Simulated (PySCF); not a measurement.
C₄H₉BN₂Si

Input file:

```
{"job": {"kind": "nmr", "xc": "PBE0", "basis": "pcSseg-1"}, "charge": 0, "multiplicity": 1}
C      3.079675     1.126911     0.209962
C      2.080112     0.107013     0.198466
N      1.244569    -0.686467     0.167079
B      0.075507    -1.557628     0.081874
Si    -1.304216    -0.468914    -0.886527
C     -3.023384    -0.319397    -0.071164
C     -0.630236     1.288892    -0.915043
N     -0.029961     2.267192    -0.847329
H      3.779925     0.963871    -0.609053
H      3.622766     1.117802     1.155218
H      2.591843     2.093708     0.076645
H      0.407390    -2.529688    -0.523798
H     -0.240343    -1.814437     1.203478
H     -1.528823    -0.691346    -2.335520
H     -2.947469     0.033312     0.953897
H     -3.516733    -1.287077    -0.048839
H     -3.667619     0.368285    -0.610915
```

Run with:

```sh
OMP_NUM_THREADS=1 python probes_run.py task.json out
```

Geometry: GFN2-xTB.

The calculation used PBE0/pcSseg-1, SCF density, gas phase, non-relativistic in PySCF.

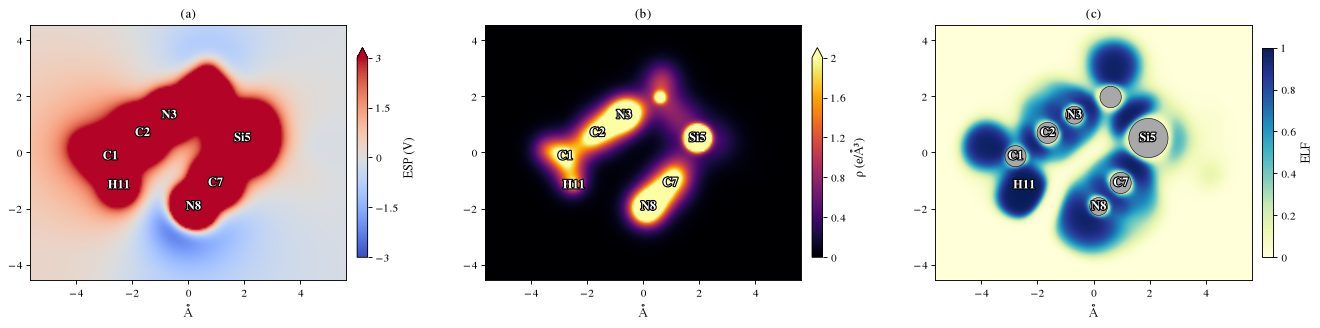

Figure 1. (a) electrostatic potential; (b) total electron density; (c) ELF on the plane of atoms Si5, C7 and N8. Grey discs cover the atomic cores in the ELF map.

> What does the map show?

The section cuts through C, N, Si and H sites. C–N (1.15 Å): the density is about 3.6 e/Å³ at the midpoint; the ELF peaks at about 0.85 between the atoms: a multiple bond. C–C (1.43 Å): ρ at the midpoint is about 1.9 e/Å³; the ELF peaks at about 0.95 between the atoms (a covalent bond). C–Si (1.88 Å): ρ at the midpoint is about 0.84 e/Å³; the ELF peaks at about 1 between the atoms; a covalent bond. C–H (1.09 Å): ρ is about 2 e/Å³ halfway; the ELF climbs to about 1 towards the hydrogen, as it does in any bond to H: an ordinary covalent bond to hydrogen. The ELF also peaks beside N8, away from the bonds: lone-pair regions. In this plane, outside the dense part of the molecule, the potential is most negative (−2.1 V) near N8.

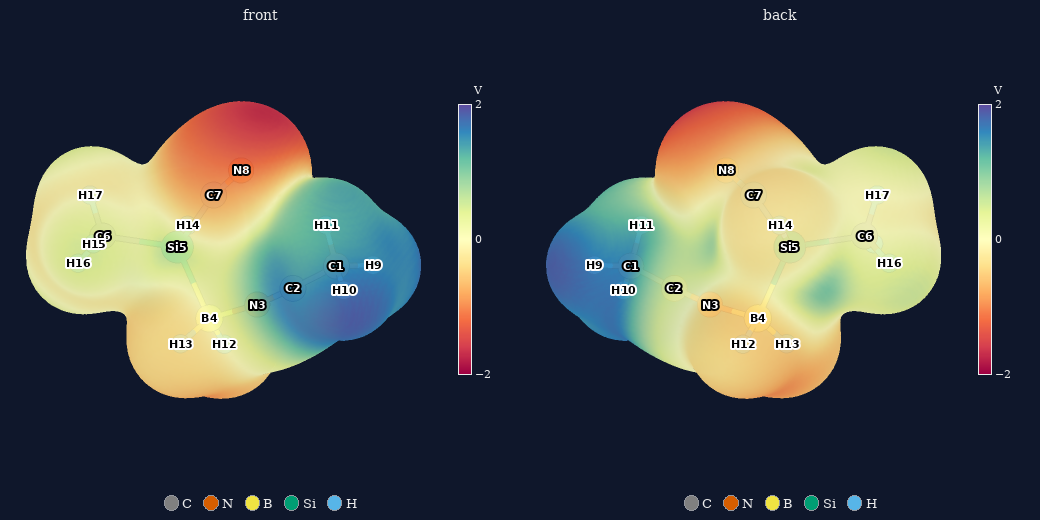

Figure 2. The molecular electrostatic potential painted on the density surface at 0.002 e/bohr³, seen from the front and from behind; the colour scale runs from red (negative) to blue (positive).

> Which sites attract a positive test charge, and which a negative one?

A positive charge is drawn to the negative regions and a negative charge to the positive ones. The most negative region (about −1.7 V) lies over N8, the most positive (about +1.9 V) over H9 and H10. N8 is a likely acceptor of a hydrogen bond.

The PBE0/pcSseg-1 NMR shielding run behind this (17 atoms in its input) took 37 s of wall time on one thread of Arm Neoverse V2, with a peak memory of 0.83 GiB. The host was shared with other jobs, which can slow a run.
